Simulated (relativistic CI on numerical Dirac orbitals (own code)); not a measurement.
Relativistic CI calculation for Ir⁵⁺

- system: Ir⁵⁺.
- method: Dirac-Coulomb-Breit CI, KLI orbitals optimised for each configuration, model QED (radiative potential, 1s self-energy scaled to tabulated hydrogen-like ionisation energies), valence Slater integrals scaled by 0.75, one configuration in a parametric crystal field (relativistic CI on numerical Dirac orbitals, in-house)

## The input
```
atom Ir  Z=77  charge=5  electrons=72
nucleus A=193  rms_radius_fm=5.4032
hamiltonian dirac-coulomb  breit=on  qed=on  c_scale=1
orbitals kli  potential=per-configuration
slater_scale 0.75
correlation none
mixing on
configurations
  [Xe] 4f14 5d4
end
crystal_field D4h 10Dq=47600 Ds=-1170 Dt=-200
```

The program writes its results to a structured record and prints no log; tables and figures of this report are taken from that record.

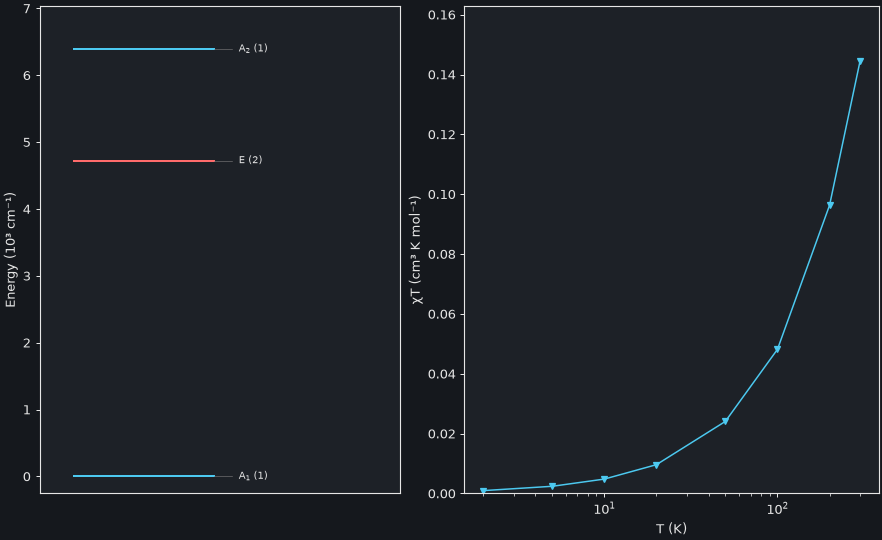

Fig. 1: Ir⁵⁺ (5d⁴) in a field of D4h symmetry with 10Dq = 47,600, Ds = −1,170, Dt = −200 cm⁻¹. Labels give the double-group representation and, in brackets, the degeneracy; the lowest 3 of 160 levels are drawn. One open-shell configuration in a parametric field without covalency; powder susceptibility by Van Vleck's formula. The ground level is A₁, a singlet, with total spin S = 0.99 (from expectation values). The next level lies at 4,720 cm⁻¹ (E). The field lowers the ground state by 53,000 cm⁻¹ against the free ion. χT is close to 0 cm³ K mol⁻¹ at 2 K, 0.0241 at 50 K and 0.144 at 300 K, an effective moment of 1.08 μB at room temperature.

## Summary

```tsv
quantity	value
outcome	converged
levels computed	160
hardware	1 CPU thread, shared host
```
